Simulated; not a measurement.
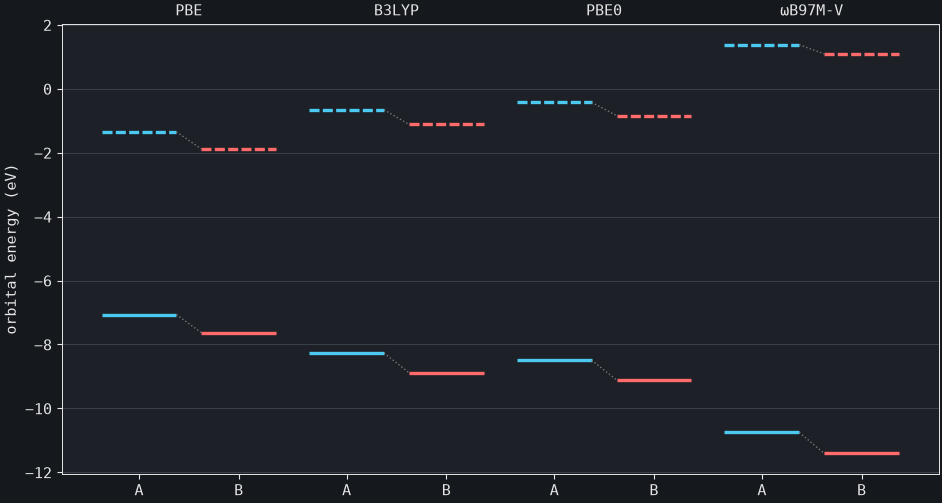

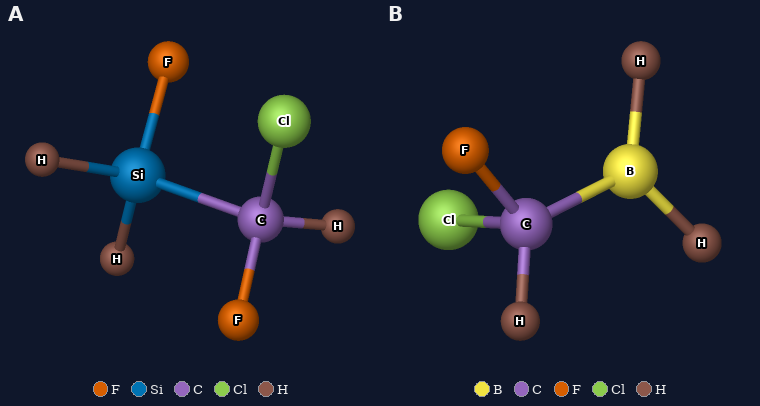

One change: A, CH₃ClF₂Si (SMILES F[SiH2][C@H](F)Cl), becomes B, CH₃BClF (SMILES B[C@@H](F)Cl). SiH₂F (bound through Si) on C is replaced by BH₂. HOMO (solid) and LUMO (dashed) computed in def2-TZVPP at PBE0-D4/def2-TZVP geometries, both minima by their frequencies, gas phase. Empty levels above zero depend strongly on the basis.

**What does the change do to HOMO and LUMO?**

PBE: the HOMO falls by 0.57 eV, the LUMO falls by 0.53 eV, and the separation goes from 5.72 to 5.75 eV. B3LYP: the HOMO falls by 0.61 eV, the LUMO falls by 0.46 eV, and the separation goes from 7.61 to 7.77 eV. PBE0: the HOMO falls by 0.62 eV, the LUMO falls by 0.41 eV, and the separation goes from 8.07 to 8.27 eV. ωB97M-V: the HOMO falls by 0.66 eV, the LUMO falls by 0.29 eV, and the separation goes from 12.13 to 12.50 eV.

**Do the functionals agree on the effect?**

They agree on the direction for both levels; the HOMO shift lies between −0.66 and −0.57 eV and the LUMO shift between −0.53 and −0.29 eV, while the separations themselves differ by up to 6.8 eV between functionals.

Caveats: one conformer of each flexible molecule.
